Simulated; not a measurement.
# Short-range order in amorphous germanium

Amorphous germanium at 5.19 g/cm³. 66 atoms were melted at 3500 K with Tersoff's potential (1989) and cooled to 300 K at 5 K/ps. After that the atoms were relaxed with PBE in the fixed cell. The density is an input, not a result. At this density PBE finds a pressure of 2.8 GPa: the cell would rather grow. g(r) compares the number of pairs at each distance with that of a uniform spread of atoms; distances are smeared by 0.07 Å.

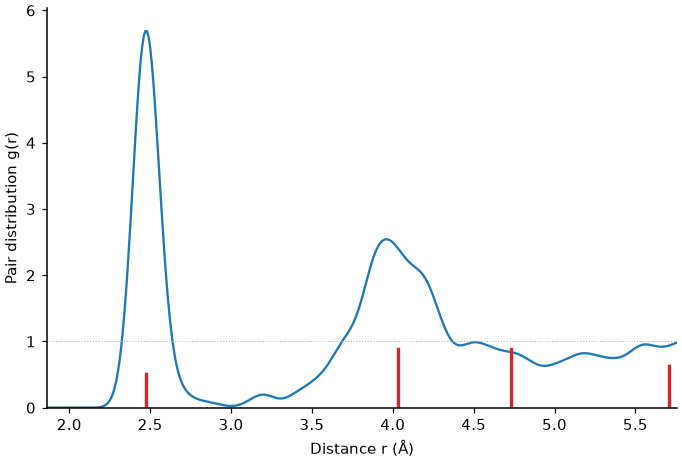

The Ge–Ge bonds average 2.50 Å, with a spread of 0.07 Å. Any cutoff between 2.91 and 3.13 Å counts the same neighbours: 4.03 for each Ge atom on average. Bars mark the neighbour shells that the diamond structure has at this density, taller where they hold more atoms. The second peak, at 4.0 Å, stands near the second shell but is broad; the third shell, at 4.7 Å, has no peak of its own. Beyond 5.8 Å, half the width of the box, the cell's own copies would show.

Values given without a source come from calculations.

Run time: 2.9 min on 4 threads of Arm Neoverse V2, shared host (relaxation of atoms, PBE, Ge, 66 atoms, k-mesh 1×1×1, cutoff 420 eV).
